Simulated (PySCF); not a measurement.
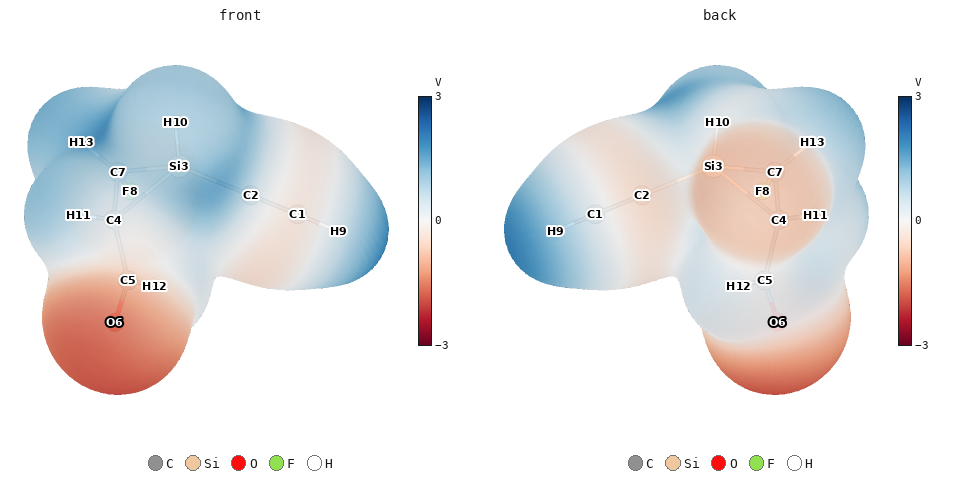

Figure. C$_{5}$H$_{5}$FOSi. The molecular electrostatic potential painted on the density surface at 0.002 e/bohr³, seen from the front and from behind; the colour scale runs from red (negative) to blue (positive).

Geometry: GFN2-xTB.

Method: PySCF 2.14.0, PBE0/pcSseg-1, SCF density, gas phase, non-relativistic.

```xyz
13

C     2.7179    0.0250    1.0782
C     1.9245   -0.1231    0.1850
Si    0.7075   -0.3658   -1.1597
C    -1.0555    0.3523   -0.8199
C    -1.1931    1.2062    0.3488
O    -1.5663    2.3551    0.3238
C    -0.9324   -1.1665   -0.6562
F    -1.0947   -1.6414    0.6182
H     3.4047    0.1594    1.8638
H     1.1403   -0.4486   -2.5397
H    -1.6259    0.6876   -1.6787
H    -0.8865    0.7264    1.2975
H    -1.5449   -1.7663   -1.3237
```

> Where is the surface potential most negative and most positive?

The most negative region (about −1.9 V, or −44 kcal/mol for a unit charge) lies over O6, the most positive (about +2.0 V, or +46 kcal/mol for a unit charge) over H9. O6 is a likely acceptor of a hydrogen bond.

Timing: the PBE0/pcSseg-1 NMR shielding run behind this (13 atoms in its input) needed 51 s of wall time on one thread of Arm Neoverse N1, with a peak memory of 0.75 GiB. The host was shared with other jobs.
